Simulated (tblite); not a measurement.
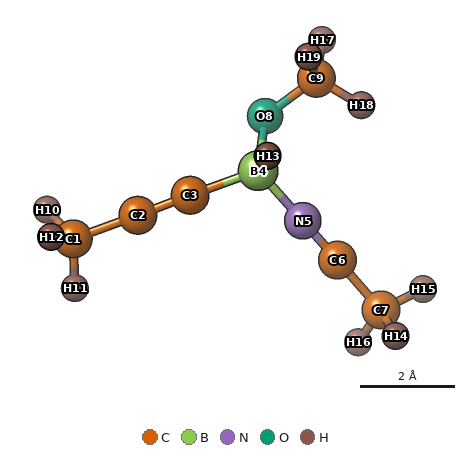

Figure 1. The input geometry (ball-and-stick view, seen on its broad side; atoms are numbered from 1 in the order of the input).

# Geometry relaxation, with input and output: C$_{6}$H$_{10}$BNO (part 1 of 2)

C$_{6}$H$_{10}$BNO, computed with GFN2-xTB geometry optimisation, gas phase (tblite 0.8.0).

It belongs to a series of runs on one base structure; here: constitutional isomer.

### The input
```
{"job": {"kind": "relax", "xc": "GFN2-xTB", "basis": "xTB"}, "charge": 0, "multiplicity": 1}
C      3.837200     0.473300    -0.883500
C      2.511400     0.077300    -0.387500
C      1.444000    -0.263000     0.041400
B      0.048300    -0.676700     0.561800
N     -0.904100     0.445000     0.405300
C     -1.650100     1.324000     0.261700
C     -2.582500     2.437000     0.091600
O     -0.417000    -1.859500    -0.203200
C     -1.405900    -2.567600     0.516300
H      4.137300    -0.215300    -1.688400
H      3.767100     1.508500    -1.281800
H      4.566100     0.435300    -0.056300
H      0.159400    -0.931800     1.743900
H     -2.593300     3.049100     1.015200
H     -3.602600     2.041100    -0.095300
H     -2.266800     3.061500    -0.750600
H     -1.772100    -3.401900    -0.107900
H     -2.291900    -1.925600     0.743100
H     -0.994100    -3.001400     1.454800
```

The first line tells a small driver script what to run in tblite; the rest is the geometry in Å.

Machine: 1 CPU thread, shared host.

Command:
```bash
OMP_NUM_THREADS=1 python <driver script> task.json out
```

### What the program printed
```
step      E/eV     max force
  0    -709.64162    2.113
  1    -709.71517    3.974
  2    -709.79812    1.854
  3    -709.83134    0.912
  4    -709.82837    1.789
  5    -709.84882    0.288
  6    -709.85567    0.244
  7    -709.86232    0.312
  8    -709.86503    0.186
  9    -709.86821    0.184
 10    -709.87217    0.295
 11    -709.87599    0.293
 12    -709.87862    0.158
 13    -709.88047    0.106
 14    -709.88189    0.157
 15    -709.88321    0.141
 16    -709.88433    0.091
 17    -709.88517    0.076
 18    -709.88579    0.080
 19    -709.88630    0.075
 20    -709.88677    0.057
 21    -709.88728    0.059
 22    -709.88782    0.087
 23    -709.88839    0.079
 24    -709.88904    0.075
 25    -709.88985    0.088
 26    -709.89080    0.102
 27    -709.89174    0.122
 28    -709.89258    0.097
 29    -709.89343    0.077
 30    -709.89454    0.105
 31    -709.89602    0.141
 32    -709.89758    0.123
 33    -709.89887    0.110
 34    -709.90012    0.115
 35    -709.90165    0.128
 36    -709.90332    0.150
 37    -709.90479    0.102
 38    -709.90594    0.091
 39    -709.90696    0.093
 40    -709.90819    0.134
 41    -709.90977    0.126
 42    -709.91132    0.171
 43    -709.91211    0.133
 44    -709.91356    0.101
 45    -709.91453    0.082
 46    -709.91531    0.046
 47    -709.91582    0.059
 48    -709.91636    0.070
 49    -709.91696    0.095
 50    -709.91802    0.110
 51    -709.91952    0.104
 52    -709.92119    0.092
 53    -709.92251    0.067
 54    -709.92352    0.074
 55    -709.92421    0.052
 56    -709.92467    0.053
 57    -709.92504    0.044
 58    -709.92532    0.034
 59    -709.92554    0.035
 60    -709.92574    0.029
 61    -709.92592    0.048
 62    -709.92609    0.034
 63    -709.92627    0.041
 64    -709.92649    0.041
 65    -709.92677    0.043
 66    -709.92706    0.054
 67    -709.92738    0.056
 68    -709.92775    0.053
 69    -709.92826    0.064
 70    -709.92888    0.063
 71    -709.92941    0.051
 72    -709.92974    0.034
 73    -709.92995    0.032
 74    -709.93025    0.048
 75    -709.93090    0.074
 76    -709.93290    0.363
 77    -709.90787    2.117
 78    -709.93540    0.229
 79    -709.93764    0.264
 80    -709.94599    0.888
 81    -709.95370    1.070
 82    -709.96725    0.454
 83    -709.98351    0.646
 84    -709.97590    1.479
 85    -709.99371    0.392
 86    -709.97934    1.558
 87    -710.00405    0.190
 88    -710.00627    0.391
 89    -710.01249    0.316
 90    -710.02078    0.306
 91    -710.02907    0.202
 92    -710.03559    0.391
 93    -710.04229    0.257
 94    -710.04668    0.873
 95    -710.05280    0.390
 96    -710.05794    0.186
 97    -710.06247    0.313
 98    -710.06737    0.321
 99    -710.07409    0.217
100    -710.08132    0.225
101    -710.08685    0.411
102    -710.09073    0.369
103    -710.09479    0.122
104    -710.09714    0.341
105    -710.10031    0.254
106    -710.10359    0.184
107    -710.10581    0.155
108    -710.10823    0.128
109    -710.11158    0.155
110    -710.11340    0.198
111    -710.11526    0.258
112    -710.11713    0.117
113    -710.11797    0.072
114    -710.11942    0.167
115    -710.12057    0.119
116    -710.12156    0.163
117    -710.12250    0.098
118    -710.12337    0.176
119    -710.12439    0.157
120    -710.12512    0.166
121    -710.12599    0.080
122    -710.12673    0.070
123    -710.12778    0.069
124    -710.12932    0.087
125    -710.13136    0.095
126    -710.13399    0.153
127    -710.13769    0.188
128    -710.14181    0.365
129    -710.14281    0.927
130    -710.15182    0.219
131    -710.15739    0.491
132    -710.16280    0.238
133    -710.16742    0.815
134    -710.17287    0.210
135    -710.17637    0.332
136    -710.17970    0.301
137    -710.18321    0.200
138    -710.18537    0.155
139    -710.18771    0.311
140    -710.18870    0.180
141    -710.18951    0.157
142    -710.19038    0.245
143    -710.19093    0.170
144    -710.19168    0.179
145    -710.19245    0.096
146    -710.19344    0.098
147    -710.19472    0.079
148    -710.19638    0.112
149    -710.19878    0.154
150    -710.20029    0.296
151    -710.20397    0.254
152    -710.20612    0.136
153    -710.20794    0.259
154    -710.20885    0.096
155    -710.20977    0.103
156    -710.21035    0.104
157    -710.21089    0.202
158    -710.21152    0.154
159    -710.21262    0.066
160    -710.21323    0.062
161    -710.21443    0.081
162    -710.21518    0.076
163    -710.21586    0.086
164    -710.21635    0.118
165    -710.21694    0.113
166    -710.21776    0.090
167    -710.21889    0.090
168    -710.22036    0.109
169    -710.22175    0.101
170    -710.22272    0.126
171    -710.22353    0.133
172    -710.22443    0.157
173    -710.22552    0.107
174    -710.22686    0.084
175    -710.22855    0.115
176    -710.23048    0.135
177    -710.23342    0.180
178    -710.23751    0.159
179    -710.24327    0.133
180    -710.24625    0.478
181    -710.24969    0.312
182    -710.25172    0.251
183    -710.25360    0.272
184    -710.25498    0.210
185    -710.25671    0.243
186    -710.25808    0.167
187    -710.25919    0.162
188    -710.26075    0.196
189    -710.26221    0.279
190    -710.26349    0.105
191    -710.26314    0.373
192    -710.26509    0.072
193    -710.26557    0.077
194    -710.26618    0.068
195    -710.26683    0.110
196    -710.26722    0.080
197    -710.26751    0.041
198    -710.26773    0.057
199    -710.26801    0.037
200    -710.26823    0.038
201    -710.26842    0.053
202    -710.26864    0.036
203    -710.26894    0.047
204    -710.26921    0.044
205    -710.26956    0.046
206    -710.26996    0.051
207    -710.27044    0.049
208    -710.27112    0.070
209    -710.27202    0.086
210    -710.27337    0.114
211    -710.27464    0.191
212    -710.27591    0.065
213    -710.27641    0.068
214    -710.27683    0.106
215    -710.27736    0.065
216    -710.27792    0.064
217    -710.27862    0.074
218    -710.27931    0.077
219    -710.27991    0.060
220    -710.28033    0.067
221    -710.28064    0.058
222    -710.28088    0.046
223    -710.28121    0.044
224    -710.28149    0.038
225    -710.28174    0.030
226    -710.28195    0.040
227    -710.28203    0.076
228    -710.28213    0.059
229    -710.28221    0.025
230    -710.28225    0.021
231    -710.28230    0.025
232    -710.28232    0.025
233    -710.28238    0.016
234    -710.28243    0.014
235    -710.28247    0.023
236    -710.28252    0.033
237    -710.28258    0.037
238    -710.28266    0.036
239    -710.28279    0.036
240    -710.28297    0.045
241    -710.28326    0.051
242    -710.28374    0.076
243    -710.28442    0.108
244    -710.28499    0.083
245    -710.28437    0.225
246    -710.28619    0.038
247    -710.28663    0.035
248    -710.28683    0.162
249    -710.28764    0.038
250    -710.28792    0.026
251    -710.28797    0.114
252    -710.28831    0.036
253    -710.28839    0.031
254    -710.28852    0.089
255    -710.28862    0.037
256    -710.28873    0.021
257    -710.28894    0.022
258    -710.28907    0.058
259    -710.28920    0.043
260    -710.28931    0.023
261    -710.28949    0.055
262    -710.28963    0.034
263    -710.28978    0.025
264    -710.29002    0.063
265    -710.29013    0.061
266    -710.29020    0.028
267    -710.29032    0.035
268    -710.29041    0.036
269    -710.29048    0.016
270    -710.29053    0.031
271    -710.29057    0.012
272    -710.29058    0.022
273    -710.29060    0.012
274    -710.29061    0.006
```

### Trajectory as extended XYZ (Å, eV, eV/Å), 12 of the 275 frames kept, from step=0 to step=274
```
19
Properties=species:S:1:pos:R:3:forces:R:3 step=0 energy=-709.64162
C     3.8372    0.4733   -0.8835   -0.4470   0.0780   0.0830
C     2.5114    0.0773   -0.3875    0.7310   0.2120  -0.2230
C     1.4440   -0.2630    0.0414   -0.0440   0.5200  -0.2870
B     0.0483   -0.6767    0.5618    0.8950  -1.3010   0.2180
N    -0.9041    0.4450    0.4053   -1.3050   1.6460  -0.2320
C    -1.6501    1.3240    0.2617    0.3070  -0.3910   0.0310
C    -2.5825    2.4370    0.0916    0.2390  -0.6370   0.3650
O    -0.4170   -1.8595   -0.2032   -1.0100   0.0030   0.8600
C    -1.4059   -2.5676    0.5163    0.0010  -0.1370  -0.4890
H     4.1373   -0.2153   -1.6884    0.0040   0.3060   0.2930
H     3.7671    1.5085   -1.2818    0.1780  -0.6100   0.2150
H     4.5661    0.4353   -0.0563   -0.2300   0.0470  -0.4200
H     0.1594   -0.9318    1.7439   -0.3490   0.2950  -0.0250
H    -2.5933    3.0491    1.0152    0.0140  -0.3500  -0.4590
H    -3.6026    2.0411   -0.0953    0.6160   0.1980   0.0980
H    -2.2668    3.0615   -0.7506   -0.0550  -0.1700   0.1450
H    -1.7721   -3.4019   -0.1079    0.2330   0.2470   0.0880
H    -2.2919   -1.9256    0.7431    0.4750  -0.2870   0.0750
H    -0.9941   -3.0014    1.4548   -0.2540   0.3290  -0.3360
19
Properties=species:S:1:pos:R:3:forces:R:3 step=25 energy=-709.88985
C     3.8283    0.4913   -0.9007    0.0400   0.0060  -0.0200
C     2.5190    0.1004   -0.4160   -0.0080  -0.0150   0.0090
C     1.4445   -0.2453   -0.0029    0.0330   0.0210   0.0130
B     0.1123   -0.7338    0.6231   -0.0800  -0.0190  -0.0320
N    -0.8411    0.5276    0.4680   -0.0310   0.0230   0.0510
C    -1.6142    1.3516    0.2774   -0.0040  -0.0040   0.0160
C    -2.5585    2.4083    0.0846    0.0030   0.0060  -0.0040
O    -0.5128   -1.7914   -0.1242   -0.0530  -0.0120  -0.0480
C    -1.4624   -2.5896    0.5040   -0.0050   0.0040   0.0250
H     4.1516   -0.1852   -1.6914    0.0100  -0.0140  -0.0220
H     3.8054    1.5069   -1.2968   -0.0190   0.0190  -0.0010
H     4.5509    0.4485   -0.0851    0.0220   0.0100  -0.0010
H     0.1541   -0.8668    1.8139   -0.0100  -0.0230   0.0420
H    -2.5957    3.0243    0.9840    0.0050  -0.0040  -0.0140
H    -3.5496    1.9952   -0.1049    0.0350  -0.0290  -0.0100
H    -2.2573    3.0254   -0.7620    0.0050  -0.0200  -0.0010
H    -1.7325   -3.4007   -0.1801    0.0390   0.0520   0.0210
H    -2.3795   -2.0312    0.7560    0.0360   0.0100  -0.0230
H    -1.0723   -3.0261    1.4338   -0.0180  -0.0100  -0.0020
19
Properties=species:S:1:pos:R:3:forces:R:3 step=50 energy=-709.91802
C     3.7778    0.5105   -0.9419    0.0030   0.0020  -0.0120
C     2.5119    0.0982   -0.3663    0.0230   0.0280  -0.0300
C     1.4583   -0.2466    0.0982   -0.0500   0.0420   0.0330
B     0.1449   -0.7507    0.7476   -0.0030  -0.0400   0.0100
N    -0.7444    0.6145    0.8387   -0.0290  -0.0230  -0.0020
C    -1.5327    1.3638    0.4753    0.0470  -0.0360   0.0140
C    -2.4983    2.3202    0.0370    0.0010   0.0210  -0.0080
O    -0.6283   -1.5898   -0.1174    0.0070  -0.0420   0.1010
C    -1.5187   -2.4981    0.4470   -0.0230  -0.0220   0.0210
H     4.0561   -0.1699   -1.7468    0.0270   0.0000  -0.0070
H     3.6937    1.5192   -1.3484    0.0110   0.0090  -0.0020
H     4.5605    0.5005   -0.1824   -0.0060  -0.0030  -0.0090
H     0.2435   -1.0929    1.8894    0.0010   0.0030  -0.0160
H    -2.6809    3.0497    0.8246   -0.0150   0.0210   0.0310
H    -3.4307    1.8163   -0.2124   -0.0180  -0.0390   0.0070
H    -2.1219    2.8321   -0.8466    0.0240   0.0280  -0.0530
H    -1.6887   -3.3021   -0.2753   -0.0350   0.0380  -0.0060
H    -2.4865   -2.0286    0.6875    0.0280   0.0140  -0.0490
H    -1.1255   -2.9371    1.3728    0.0050   0.0010  -0.0230
19
Properties=species:S:1:pos:R:3:forces:R:3 step=75 energy=-709.93090
C     3.7221    0.5607   -0.9816   -0.0020   0.0060   0.0160
C     2.4906    0.1159   -0.3561    0.0580   0.0250   0.0020
C     1.4839   -0.2548    0.1874   -0.0430  -0.0240   0.0310
B     0.2164   -0.8361    0.8527    0.0140  -0.0280   0.0090
N    -0.7300    0.6107    1.0231   -0.0550   0.0460  -0.0180
C    -1.4924    1.3342    0.5657    0.0070  -0.0270  -0.0010
C    -2.4358    2.2464   -0.0060    0.0370   0.0130   0.0050
O    -0.5557   -1.6012   -0.0414    0.0140   0.0090   0.0000
C    -1.5669   -2.4366    0.4234   -0.0080   0.0090   0.0070
H     3.9934   -0.1128   -1.7953   -0.0130   0.0140  -0.0010
H     3.5986    1.5679   -1.3817    0.0080  -0.0050  -0.0110
H     4.5306    0.5693   -0.2495    0.0020   0.0090  -0.0080
H     0.3035   -1.1858    1.9903   -0.0050  -0.0090  -0.0610
H    -2.6872    3.0267    0.7141    0.0180  -0.0340  -0.0250
H    -3.3418    1.7076   -0.2853    0.0330   0.0040   0.0030
H    -1.9944    2.7003   -0.8944   -0.0320  -0.0080   0.0220
H    -1.7951   -3.1609   -0.3627   -0.0160  -0.0040  -0.0080
H    -2.4786   -1.8648    0.6487   -0.0280  -0.0050   0.0180
H    -1.2710   -2.9777    1.3293    0.0100   0.0100   0.0200
19
Properties=species:S:1:pos:R:3:forces:R:3 step=100 energy=-710.08132
C     3.5463    0.6705   -1.0302    0.0760   0.0280   0.0150
C     2.4975   -0.0254   -0.3201    0.1940   0.0310  -0.0810
C     1.6576   -0.6144    0.3094   -0.2050  -0.0800   0.0490
B     0.4918   -1.3765    0.9129    0.0960   0.0190   0.0170
N    -0.6765    1.3324    1.6968   -0.1550   0.0940  -0.0740
C    -1.3991    1.6984    0.8891    0.1010  -0.0980   0.0150
C    -2.3051    2.1499   -0.1330   -0.0320   0.0550   0.0220
O    -0.5325   -1.5691    0.0774   -0.0960  -0.0290   0.0080
C    -1.6758   -2.3092    0.3953   -0.0330   0.0250   0.0100
H     3.8423    0.1192   -1.9215   -0.0360  -0.0930  -0.0130
H     3.1878    1.6487   -1.3409   -0.0080   0.1210   0.0080
H     4.4200    0.7927   -0.3914    0.0210   0.0400   0.0250
H     0.5045   -1.8202    2.0102    0.0520   0.0230  -0.0420
H    -2.8918    2.9868    0.2419   -0.0040   0.0640   0.0620
H    -2.9895    1.3460   -0.4055    0.1130  -0.0180  -0.0460
H    -1.7420    2.4812   -1.0068   -0.0190  -0.1160   0.0410
H    -1.8990   -2.9492   -0.4630   -0.0960  -0.0280   0.0680
H    -2.5177   -1.6276    0.5706    0.0630  -0.0700  -0.0320
H    -1.5287   -2.9248    1.2897   -0.0330   0.0310  -0.0510
```

The GFN2-xTB geometry optimisation behind this (19 atoms in its input) needed 3.3 s of wall time on one thread of Arm Neoverse N1, with a peak memory of 0.18 GiB. The machine was shared, so the time is rough.
